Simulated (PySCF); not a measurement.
Consider C5H12N2 (SMILES CN(N)C1CCC1).

```csv
atom,x (Å),y (Å),z (Å)
C,-1.9429,-1.0865,-0.0055
N,-1.1400,0.0776,-0.3193
N,-1.8856,1.2434,-0.0064
C,0.1492,0.0439,0.3441
C,1.1484,1.1243,-0.1100
C,2.2231,0.0379,-0.2562
C,1.1279,-1.0332,-0.1529
H,-2.1330,-1.1867,1.0744
H,-1.4291,-1.9769,-0.3592
H,-2.8937,-0.9858,-0.5230
H,-1.4510,2.0345,-0.4703
H,-1.8886,1.4277,1.0037
H,0.0350,0.0249,1.4450
H,1.3572,1.9260,0.5964
H,0.8602,1.5491,-1.0695
H,2.7941,0.0510,-1.1816
H,2.9122,0.0153,0.5857
H,1.3175,-1.8636,0.5234
H,0.8294,-1.4136,-1.1265
```

Geometry: GFN2-xTB.

Method: PySCF 2.14.0, wB97X-D/def2-SVPD, SCF density, gas phase.

Q: Predict the electron density and electron localisation function between the atoms.

A: N–N (1.42 Å): ρ at the midpoint is about 2.2 e/Å³; the ELF peaks at about 0.90 between the atoms (localised, covalent bonding).
C–N (1.45 Å): ρ is about 2 e/Å³ halfway; the ELF peaks at about 0.95 between the atoms (a covalent bond).
C–H (1.09 Å): the density is about 2 e/Å³ at the midpoint; the ELF climbs to about 1 towards the hydrogen, as it does in any bond to H; an ordinary covalent bond to hydrogen.

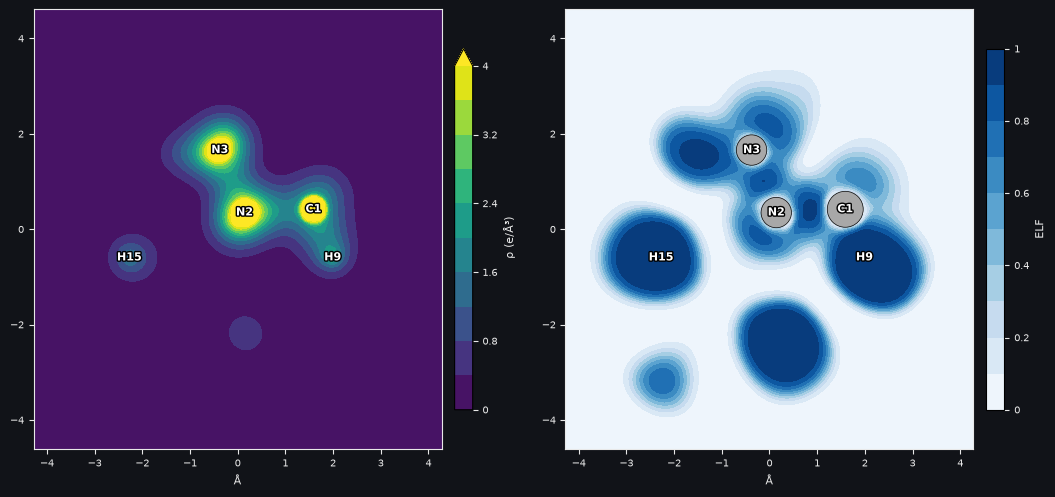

Computed electron density and electron localisation function on the plane of atoms N2, C1 and H9, in this order. Grey discs cover the atomic cores in the ELF map. 

Time and hardware: the TDDFT wB97X-D/def2-SVPD run behind this (19 atoms in its input) took 57 s on one thread of Arm Neoverse V2, with a peak memory of 1 GiB. The host was shared with other jobs, which can slow a run.
